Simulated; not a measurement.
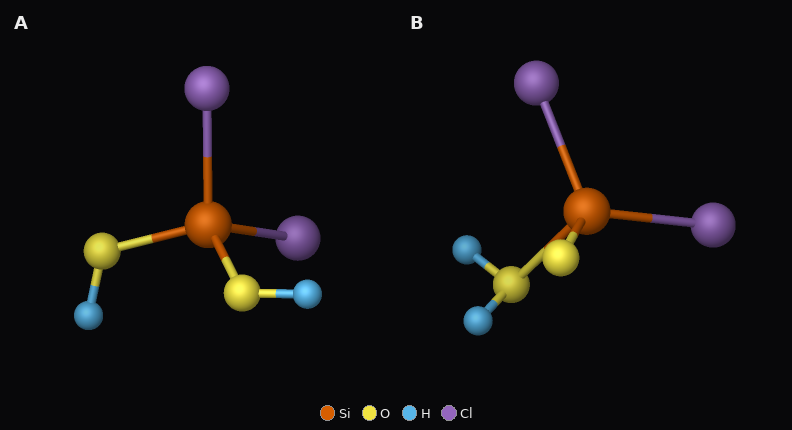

2 stationary structures of one formula. Geometries: PBE0-D4/def2-TZVP. Electronic energies: PBE0-D4/def2-TZVP, without zero-point energy. Each is one conformer, not always the lowest.

**Which is lowest in energy, and by how much?**

A is lowest (C1, a minimum); B lies 207.6 kJ/mol above it (C1).

Cost: of two timed runs behind this (inputs of 7 atoms), the shorter needed 30 s of wall time and the longer 91 s, on 4 threads of Arm Neoverse V1. The hosts were shared with other jobs. The program was a development build.
